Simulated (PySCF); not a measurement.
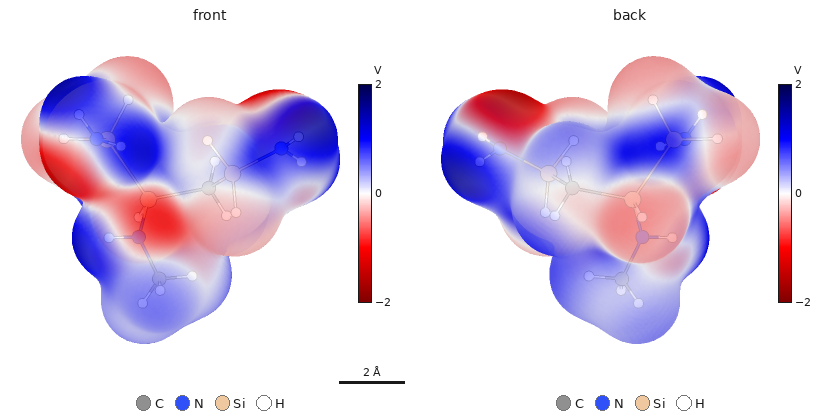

The picture shows: C₂H₁₅N₃Si₃. The molecular electrostatic potential painted on the density surface at 0.002 e/bohr³, seen from the front and from behind; red is negative and blue positive.

Geometry: GFN2-xTB.

The calculation used PBE0/pcSseg-1, SCF density, gas phase, non-relativistic (PySCF 2.14.0).

The calculation's input:

```
{"job": {"kind": "nmr", "xc": "PBE0", "basis": "pcSseg-1"}, "charge": 0, "multiplicity": 1}
C     -2.010081    -1.768023     0.866380
N     -1.733487    -0.426452     0.413941
Si    -0.869635    -0.049182    -1.031137
C      0.833372    -0.893752    -0.901128
Si     1.780260    -0.545907     0.701899
N      3.429579    -0.941996     0.373223
Si    -0.735097     2.231687    -1.189469
N     -0.886510     2.889731     0.400523
H     -1.165531    -2.403645     0.612947
H     -2.908231    -2.192596     0.402795
H     -2.143118    -1.782602     1.950389
H     -2.458026     0.215451     0.697555
H     -1.507018    -0.645815    -2.238438
H      0.719610    -1.970724    -1.027727
H      1.437444    -0.559580    -1.744642
H      1.824234     0.877464     1.058264
H      1.186155    -1.300694     1.820852
H      3.635439    -1.802483    -0.107948
H      4.118051    -0.783443     1.090075
H      0.494749     2.654197    -1.890610
H     -1.821522     2.902392    -1.918469
H     -0.387455     2.433977     1.147845
H     -0.837936     3.888980     0.522960
```

Command:

```sh
OMP_NUM_THREADS=1 python probes_run.py task.json out
```

**Describe the electrostatic potential map.**

The most negative region (about −1.5 V) lies over N6, the most positive (about +1.5 V) over H18, H19 and H23. N6 is a likely acceptor of a hydrogen bond.

**What dipole moment does the calculation give?**

Its dipole moment is 1.81 D.

Run time: the PBE0/pcSseg-1 NMR shielding run behind this (23 atoms in its input) took 94 s of wall time on one thread of Arm Neoverse V2, with a peak memory of 1.1 GiB. The host was shared with other jobs.
